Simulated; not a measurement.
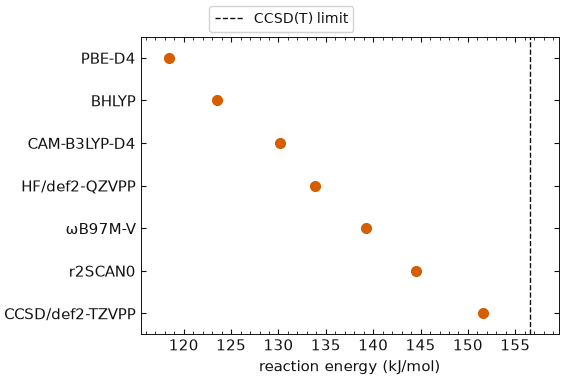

Electronic reaction energy of SnN₃H₆F ([NH2][Sn]([NH2])([NH2])[F]) → N₂H₄ (NN) + SnNH₂F ([NH2][Sn][F]) [singlet] (SMILES in brackets) at several levels (functionals in def2-TZVPP unless a basis is named), isolated molecules at PBE0-D4 triple-zeta geometries, minima by their frequencies, no zero-point or thermal terms. The line is frozen-core CCSD(T) at the basis limit (MP2 extrapolated from triple and quadruple zeta, plus CCSD(T) less MP2 in a smaller set). No dispersion term is added to BHLYP and r2SCAN0. The distance of CCSD/def2-TZVPP to the limit includes basis error. Core potentials past Kr.

Q: What range do the values span, the line included?

A: From 118.5 kJ/mol (PBE-D4) to 156.5 kJ/mol (CCSD(T) limit).

Q: Give the values.

A:
| level | kJ/mol | less CCSD(T) limit |
| --- | --- | --- |
| PBE-D4 | 118.5 | −38.0 |
| BHLYP | 123.5 | −33.0 |
| CAM-B3LYP-D4 | 130.2 | −26.4 |
| HF/def2-QZVPP | 133.9 | −22.7 |
| ωB97M-V | 139.3 | −17.3 |
| r2SCAN0 | 144.5 | −12.0 |
| CCSD/def2-TZVPP | 151.6 | −5.0 |
| CCSD(T) limit | 156.5 | 0.0 |

Known limits of this run: outer-core shells are correlated without core-valence functions, which makes the correlated values less sure; spin-orbit coupling is left out, and with Sn it can shift these values.
